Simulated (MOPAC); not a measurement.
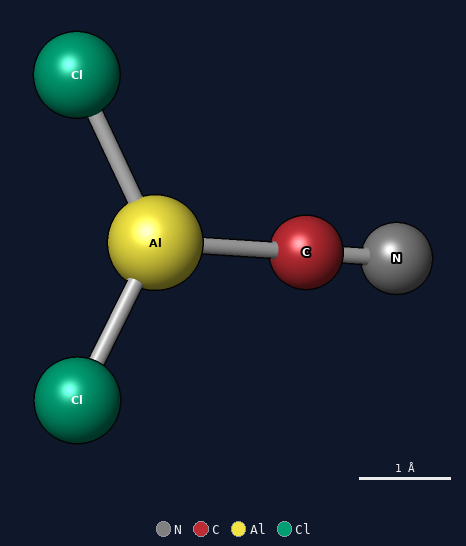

**Figure 1.** The structure (ball-and-stick view, seen at a tilt). Sticks mark near contacts. Bond lengths as drawn: Al–C 1.91 Å, Al–Cl 2.06 Å and C–N 1.15 Å.

Run report: CAlCl$_{2}$N, frequency calculation

- system: CAlCl$_{2}$N
- method: PM6-DH+, closed shell, dispersion DH+ (MOPAC 23.2.5)

The geometry was optimised with PM6-DH+.

## Input file (input.mop)
```
PM6-DH+ THERMO(200,600,200) FORCE AUX(PRECISION=9) THREADS=1
CAlCl2N frequencies

N      1.437799 1    -1.458011 1     1.367948 1
C      0.769220 1    -0.786231 1     0.722121 1
Al    -0.342104 1     0.334108 1    -0.351725 1
Cl    -2.026357 1    -0.470854 1    -1.211614 1
Cl     0.190405 1     2.303129 1    -0.605002 1
```

Run on 1 thread of Arm Neoverse V2, 24 GiB of memory available, shared host.

Launched with:
```bash
mopac input.mop
```

## Output
```
MOPAC v23.2.5
PM6-DH+ CALCULATION RESULTS

 *  PM6-DH+    - CORRECT DISPERSION AND HYDROGEN BOND TERMS USING PM6-DH+
 *  FORCE      - FORCE CALCULATION SPECIFIED
 *  THREADS=1  - MULTI-THREADING NOT USED
 *  AUX        - OUTPUT AUXILIARY INFORMATION
 *  THERMO     - THERMODYNAMIC QUANTITIES TO BE CALCULATED
PM6-DH+ THERMO(200,600,200) FORCE AUX(PRECISION=9) THREADS=1
 CAlCl2N frequencies

   ATOM   CHEMICAL          X               Y               Z
  NUMBER   SYMBOL      (ANGSTROMS)     (ANGSTROMS)     (ANGSTROMS)

     1       N          1.43779900  *  -1.45801100  *   1.36794800  *
     2       C          0.76922000  *  -0.78623100  *   0.72212100  *
     3      Al         -0.34210400  *   0.33410800  *  -0.35172500  *
     4      Cl         -2.02635700  *  -0.47085400  *  -1.21161400  *
     5      Cl          0.19040500  *   2.30312900  *  -0.60500200  *

          CARTESIAN COORDINATES

    NO.       ATOM           X           Y           Z

     1         N          1.4378     -1.4580      1.3679
     2         C          0.7692     -0.7862      0.7221
     3        Al         -0.3421      0.3341     -0.3517
     4        Cl         -2.0264     -0.4709     -1.2116
     5        Cl          0.1904      2.3031     -0.6050

 "Third-Generation Hydrogen-Bonding Corrections for Semiempirical QM Methods and Force Fields"

           Empirical Formula: C N Al Cl2  =     5 atoms

      MOLECULAR POINT GROUP   :   C2v

      RHF CALCULATION, NO. OF DOUBLY OCCUPIED LEVELS = 13

          *********************************************
          *                                           *
          *                 WARNING                   *
          *                                           *
          *********************************************

          Dispersion parameters missing for Aluminum

          *********************************************
          *                                           *
          *              END OF WARNING               *
          *                                           *
          *********************************************

          HEAT OF FORMATION =     -59.010953 KCALS/MOLE

          CARTESIAN COORDINATE DERIVATIVES

   NUMBER  ATOM         X            Y            Z

     1       N      0.043529     0.053182    -0.001102
     2       C     -0.030919    -0.052231     0.005218
     3      Al     -0.002140    -0.050435    -0.007584
     4      Cl     -0.001345     0.034562     0.003987
     5      Cl     -0.009129     0.014935    -0.000520

 DIPOLE           X         Y         Z       TOTAL
 POINT-CHG.     1.300    -0.004    -0.000     1.300
 HYBRID         0.434     0.000     0.000     0.434
 SUM            1.734    -0.004    -0.000     1.734

          GRADIENT NORM =   0.11207

          MOLECULAR WEIGHT =  123.91

          ROTATIONAL CONSTANTS IN CM(-1)

          A =    0.07328370   B =    0.06912159   C =    0.03557091

           PRINCIPAL MOMENTS OF INERTIA IN UNITS OF 10**(-40)*GRAM-CM**2

          A =      381.9779   B =      404.9784   C =      786.9563

          ORIENTATION OF MOLECULE IN FORCE CALCULATION

    NO.       ATOM         X         Y         Z

     1          N      -3.0918   -0.0038    0.0000
     2          C      -1.9449   -0.0038    0.0000
     3         Al      -0.0361   -0.0009    0.0000
     4         Cl       0.9584   -1.7537   -0.4033
     5         Cl       0.9494    1.7572    0.4033

    FIRST DERIVATIVES WILL BE USED IN THE CALCULATION OF SECOND DERIVATIVES

          ESTIMATED TIME TO COMPLETE CALCULATION =        0.23 SECONDS

    FOR POINT-GROUP C2v  THERE ARE   4 UNIQUE SYMMETRY FUNCTIONS.

 STEP:   1 TIME =     0.01 SECS, INTEGRAL =      0.01 TIME LEFT: 172799.98
 STEP:   2 TIME =     0.01 SECS, INTEGRAL =      0.02 TIME LEFT: 172799.98
 STEP:   3 TIME =     0.01 SECS, INTEGRAL =      0.02 TIME LEFT: 172799.97
 STEP:   4 TIME =     0.01 SECS, INTEGRAL =      0.03 TIME LEFT: 172799.96
 STEP:   5 TIME =     0.01 SECS, INTEGRAL =      0.04 TIME LEFT: 172799.95
 STEP:   6 TIME =     0.01 SECS, INTEGRAL =      0.05 TIME LEFT: 172799.95
 STEP:   7 TIME =     0.01 SECS, INTEGRAL =      0.05 TIME LEFT: 172799.94
 STEP:   8 TIME =     0.01 SECS, INTEGRAL =      0.06 TIME LEFT: 172799.93
 STEP:   9 TIME =     0.01 SECS, INTEGRAL =      0.07 TIME LEFT: 172799.92
 STEP:  10 TIME =     0.01 SECS, INTEGRAL =      0.08 TIME LEFT: 172799.91
 STEP:  11 TIME =     0.01 SECS, INTEGRAL =      0.09 TIME LEFT: 172799.91
 STEP:  12 TIME =     0.01 SECS, INTEGRAL =      0.09 TIME LEFT: 172799.90
 STEP:  13                       INTEGRAL =      0.09 TIME LEFT: 172799.90
 STEP:  14                       INTEGRAL =      0.09 TIME LEFT: 172799.90
 STEP:  15                       INTEGRAL =      0.09 TIME LEFT: 172799.90

(To convert to Hartree/Bohr^2, multiply by (10^(-21) x N x a0^2)/(4.184 x 627.51) =  0.0642)

           FORCE MATRIX IN MILLIDYNES/ANGSTROM

                  N  1       C  2      Al  3      Cl  4      Cl  5
 ------------------------------------------------------------------
     N    1  20.646163
     C    2  20.294308  24.703500
    Al    3   0.394107   4.166915   8.963801
    Cl    4   0.056409   0.275539   3.977550   4.456259
    Cl    5   0.056422   0.275840   3.974746   0.362510   4.456259

          HEAT OF FORMATION =     -59.010953 KCALS/MOLE

          ZERO POINT ENERGY       8.137 KCAL/MOL

           NORMAL COORDINATE ANALYSIS (Total motion = 1 Angstrom)

   Root No.       1         2         3         4         5         6         7         8

                 1 B2      1 A1      1 B1      2 B1      2 B2      2 A1      3 B2      3 A1

                  99.9     137.0     170.3     402.3     420.0     510.0     760.9     802.4

           1    0.0054    0.1849   -0.0001   -0.0001   -0.0032   -0.2552    0.0003   -0.2901
           2    0.3998   -0.0025    0.0594    0.0541   -0.2420   -0.0016    0.0209    0.0032
           3    0.0918   -0.0007   -0.2586   -0.2355   -0.0556   -0.0003    0.0048    0.0008
           4    0.0011    0.1840    0.0001    0.0002    0.0078   -0.2329   -0.0004   -0.2238
           5    0.0837   -0.0024   -0.0355   -0.1186    0.5817   -0.0000   -0.0323    0.0025
           6    0.0192   -0.0006    0.1545    0.5161    0.1336    0.0001   -0.0074    0.0006
           7   -0.0019    0.1848    0.0001   -0.0001   -0.0005   -0.0524    0.0066    0.3410
           8   -0.1402   -0.0023   -0.0798    0.0398   -0.0378    0.0006    0.4941   -0.0043
           9   -0.0322   -0.0006    0.3472   -0.1731   -0.0087    0.0002    0.1135   -0.0011
          10    0.1748   -0.1402   -0.0000    0.0000    0.0439    0.1100    0.1040   -0.0334
          11   -0.0420   -0.1692    0.0247   -0.0057   -0.0369   -0.1966   -0.1880    0.0627
          12   -0.0097   -0.0388   -0.1073    0.0249   -0.0085   -0.0452   -0.0433    0.0144
          13   -0.1759   -0.1358   -0.0000    0.0000   -0.0449    0.1096   -0.1090   -0.0357
          14   -0.0376    0.1728    0.0246   -0.0057   -0.0358    0.1968   -0.1853   -0.0615
          15   -0.0086    0.0397   -0.1071    0.0250   -0.0082    0.0452   -0.0425   -0.0141

   Root No.       9

                 4 A1

                2389.1

           1   -0.4223
           2    0.0049
           3    0.0012
           4    0.5514
           5   -0.0073
           6   -0.0019
           7   -0.0255
           8    0.0003
           9    0.0001
          10   -0.0000
          11    0.0002
          12    0.0001
          13   -0.0005
          14    0.0001
          15    0.0000

           MASS-WEIGHTED COORDINATE ANALYSIS (NORMAL COORDINATES)

   Root No.       1         2         3         4         5         6         7         8

                 1 B2      1 A1      1 B1      2 B1      2 B2      2 A1      3 B2      3 A1

                  99.9     137.0     170.3     402.3     420.0     510.0     760.9     802.4

           1    0.0087    0.2994   -0.0001   -0.0001   -0.0052   -0.4117    0.0003   -0.4720
           2    0.6498   -0.0041    0.0942    0.0898   -0.3889   -0.0025    0.0243    0.0051
           3    0.1493   -0.0011   -0.4101   -0.3910   -0.0893   -0.0004    0.0056    0.0013
           4    0.0017    0.2759    0.0001    0.0003    0.0116   -0.3479   -0.0005   -0.3372
           5    0.1260   -0.0036   -0.0521   -0.1822    0.8658   -0.0001   -0.0348    0.0038
           6    0.0289   -0.0010    0.2269    0.7933    0.1989    0.0001   -0.0080    0.0010
           7   -0.0042    0.4153    0.0003   -0.0001   -0.0011   -0.1173    0.0107    0.7701
           8   -0.3163   -0.0053   -0.1755    0.0916   -0.0842    0.0013    0.7973   -0.0098
           9   -0.0727   -0.0014    0.7642   -0.3987   -0.0193    0.0004    0.1832   -0.0025
          10    0.4520   -0.3612   -0.0001    0.0000    0.1124    0.2824    0.1924   -0.0865
          11   -0.1087   -0.4359    0.0622   -0.0151   -0.0944   -0.5047   -0.3478    0.1623
          12   -0.0251   -0.1000   -0.2708    0.0658   -0.0218   -0.1160   -0.0800    0.0373
          13   -0.4547   -0.3499   -0.0001    0.0000   -0.1149    0.2812   -0.2017   -0.0924
          14   -0.0971    0.4452    0.0621   -0.0152   -0.0916    0.5052   -0.3428   -0.1592
          15   -0.0222    0.1024   -0.2702    0.0660   -0.0210    0.1159   -0.0786   -0.0365

   Root No.       9

                 4 A1

                2389.1

           1   -0.6364
           2    0.0074
           3    0.0019
           4    0.7694
           5   -0.0101
           6   -0.0026
           7   -0.0533
           8    0.0007
           9    0.0002
          10   -0.0001
          11    0.0005
          12    0.0001
          13   -0.0013
          14    0.0002
          15    0.0001

          DESCRIPTION OF VIBRATIONS

 VIBRATION          1    1B2         ATOM PAIR     ENERGY CONTRIBUTION    RADIAL
 FREQUENCY            99.90         C 2 -- Al3         +45.2% (214.7%)      0.0%
 TRANSITION DIPOLE   1.3172         Al3 -- Cl5         +24.3% (157.6%)      0.1%
 TRAVEL (Ang.)       0.3247         Al3 -- Cl4         +24.3% (157.6%)      0.5%
 REDUCED MASS        6.4006         N 1 -- C 2          +6.2% ( 79.2%)      0.0%
 EFFECTIVE MASS     26.8684
 FORCE CONSTANT      0.0376

 VIBRATION          2    1A1         ATOM PAIR     ENERGY CONTRIBUTION    RADIAL
 FREQUENCY           137.01         C 2 -- Al3         +58.0% (362.2%)    100.0%
 TRANSITION DIPOLE   1.5567         Al3 -- Cl5         +15.0% (183.9%)      0.2%
 TRAVEL (Ang.)       0.2372         Al3 -- Cl4         +15.0% (183.9%)      0.0%
 REDUCED MASS        8.7456         N 1 -- C 2         +12.0% (165.0%)    100.0%
 EFFECTIVE MASS     39.0282
 FORCE CONSTANT      0.0967

 VIBRATION          3    1B1         ATOM PAIR     ENERGY CONTRIBUTION    RADIAL
 FREQUENCY           170.29         Al3 -- Cl4         +31.5% (105.9%)      0.0%
 TRANSITION DIPOLE   2.3268         Al3 -- Cl5         +31.5% (105.9%)      0.0%
 TRAVEL (Ang.)       0.1889         N 1 -- C 2         +21.7% ( 87.9%)      0.0%
 REDUCED MASS       11.0916         C 2 -- Al3         +15.3% ( 73.7%)      0.0%
 EFFECTIVE MASS     26.6127
 FORCE CONSTANT      0.1895

 VIBRATION          4    2B1         ATOM PAIR     ENERGY CONTRIBUTION    RADIAL
 FREQUENCY           402.35         N 1 -- C 2         +47.0% ( 83.7%)      0.0%
 TRANSITION DIPOLE   1.3597         C 2 -- Al3         +46.3% ( 83.1%)      0.0%
 TRAVEL (Ang.)       0.1619         Al3 -- Cl5          +3.4% ( 22.4%)      0.0%
 REDUCED MASS        6.3929         Al3 -- Cl4          +3.4% ( 22.4%)      0.0%
 EFFECTIVE MASS     14.6775
 FORCE CONSTANT      0.6098

 VIBRATION          5    2B2         ATOM PAIR     ENERGY CONTRIBUTION    RADIAL
 FREQUENCY           419.98         N 1 -- C 2         +56.5% ( 95.2%)      0.0%
 TRANSITION DIPOLE   0.8559         C 2 -- Al3         +41.7% ( 81.8%)      0.0%
 TRAVEL (Ang.)       0.1428         Al3 -- Cl5          +0.9% ( 12.0%)     28.8%
 REDUCED MASS        7.8724         Al3 -- Cl4          +0.9% ( 12.0%)     31.6%
 EFFECTIVE MASS     13.2831
 FORCE CONSTANT      0.8181

 VIBRATION          6    2A1         ATOM PAIR     ENERGY CONTRIBUTION    RADIAL
 FREQUENCY           509.98         C 2 -- Al3         +58.9% (123.4%)    100.0%
 TRANSITION DIPOLE   0.9706         Al3 -- Cl4         +14.2% ( 60.5%)     97.7%
 TRAVEL (Ang.)       0.1201         Al3 -- Cl5         +14.2% ( 60.5%)     97.6%
 REDUCED MASS        9.1627         N 1 -- C 2         +12.7% ( 57.4%)     99.8%
 EFFECTIVE MASS     28.9967
 FORCE CONSTANT      1.4040

 VIBRATION          7    3B2         ATOM PAIR     ENERGY CONTRIBUTION    RADIAL
 FREQUENCY           760.86         Al3 -- Cl4         +38.1% ( 85.3%)     88.1%
 TRANSITION DIPOLE   8.7636         Al3 -- Cl5         +38.1% ( 85.3%)     90.1%
 TRAVEL (Ang.)       0.0795         C 2 -- Al3         +23.8% ( 67.4%)      0.0%
 REDUCED MASS       14.0048
 EFFECTIVE MASS     29.6147
 FORCE CONSTANT      4.7768

 VIBRATION          8    3A1         ATOM PAIR     ENERGY CONTRIBUTION    RADIAL
 FREQUENCY           802.39         C 2 -- Al3         +55.7% (114.1%)    100.0%
 TRANSITION DIPOLE   6.1265         Al3 -- Cl5         +18.5% ( 65.8%)     39.1%
 TRAVEL (Ang.)       0.0898         Al3 -- Cl4         +18.5% ( 65.8%)     42.3%
 REDUCED MASS       10.4295         N 1 -- C 2          +7.2% ( 41.1%)    100.0%
 EFFECTIVE MASS     22.5274
 FORCE CONSTANT      3.9563

 VIBRATION          9    4A1         ATOM PAIR     ENERGY CONTRIBUTION    RADIAL
 FREQUENCY          2389.06         N 1 -- C 2         +73.0% ( 99.7%)    100.0%
 TRANSITION DIPOLE   0.6739         C 2 -- Al3         +27.0% ( 60.6%)    100.0%
 TRAVEL (Ang.)       0.0658
 REDUCED MASS        6.5092
 EFFECTIVE MASS     12.8364
 FORCE CONSTANT     21.8895

      SYMMETRY NUMBER FOR POINT-GROUP C2v =  2

          SYSTEM IS A GROUND STATE

 CAlCl2N frequencies

          MOLECULE IS NOT LINEAR

          THERE ARE  9 GENUINE VIBRATIONS IN THIS SYSTEM
          THIS THERMODYNAMICS CALCULATION IS LIMITED TO
          MOLECULES WHICH HAVE NO INTERNAL ROTATIONS

                    CALCULATED THERMODYNAMIC PROPERTIES
                                          *
   TEMP. (K)   PARTITION FUNCTION   H.O.F.    ENTHALPY  HEAT CAPACITY ENTROPY
                                   KCAL/MOL   CAL/MOLE    CAL/K/MOL  CAL/K/MOL

 298.00  VIB.     0.1484D+02                  1876.0883    11.2281    11.6551
         ROT.     0.1968D+06                   888.2803     2.9808    27.2047
         INT.     0.2920D+07                  2764.3686    14.2089    38.8598
         TRA.     0.1333D+28                  1480.4672     4.9680    40.3547
         TOT.                      -59.011    4244.8358    19.1769    79.2145

 200.00  VIB.     0.5069D+01                   890.7323     8.6810     7.6793
         ROT.     0.1082D+06                   596.1613     2.9808    26.0160
         INT.     0.5485D+06                  1486.8936    11.6618    33.6954
         TRA.     0.7331D+27                   993.6021     4.9680    38.3736
         TOT.                      -60.775    2480.4957    16.6298    72.0689

 400.00  VIB.     0.4205D+02                  3110.4472    12.8403    15.2058
         ROT.     0.3060D+06                  1192.3226     2.9808    28.0822
         INT.     0.1287D+08                  4302.7698    15.8211    43.2880
         TRA.     0.2074D+28                  1987.2043     4.9680    41.8171
         TOT.                      -56.966    6289.9741    20.7891    85.1051

 600.00  VIB.     0.2527D+03                  5868.2003    14.5345    20.7736
         ROT.     0.5622D+06                  1788.4838     2.9808    29.2908
         INT.     0.1421D+09                  7656.6842    17.5153    50.0644
         TRA.     0.3809D+28                  2980.8064     4.9680    43.8315
         TOT.                      -52.618   10637.4905    22.4833    93.8959

   *: NOTE: HEATS OF FORMATION ARE RELATIVE TO THE
            ELEMENTS IN THEIR STANDARD STATE AT 298K
              (=  Standard Enthalpy of Formation).

            Hvib:  Zero-point energy is not included.
                   frequencies of less than zero cm-1 are not included.
            Hrot = (3/2)RT
            Htra = (3/2)RT + pV = (5/2)RT

            Heat capacity is Cp, not Cv

           FORCE CONSTANT IN CARTESIAN COORDINATES (Millidynes/A)

    ATOM   CHEMICAL       X               Y               Z
   NUMBER   SYMBOL  FORCE CONSTANT  FORCE CONSTANT  FORCE CONSTANT

      1       N       20.636077        0.274980        0.260768
      2       C       24.663396        0.982925        0.779962
      3      Al        6.436476        5.922830        0.988932
      4      Cl        1.096973        3.331343        0.235404
      5      Cl        1.193433        3.240265        0.230022

 *                    *
 * JOB ENDED NORMALLY *
 *                    *

 TOTAL JOB TIME:             0.13 SECONDS

 == MOPAC DONE ==
```

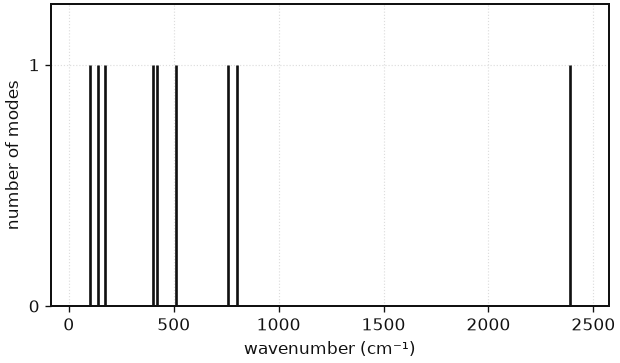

**Figure 2.** Harmonic vibrational wavenumbers from the force constants; neighbouring modes closer than 10 cm⁻¹ are counted in one stick. 9 modes from 100 to 2389 cm⁻¹, none imaginary.

## Key numbers

- outcome: converged
- heat of formation: −59.01 kcal/mol
- basis functions: 35
- zero-point energy: 0.012967 hartree
- wavenumbers, lowest and highest: 100 and 2389 cm⁻¹
- peak memory: 0.072 GiB

## Remarks

MOPAC's energies along a path are heats of formation.
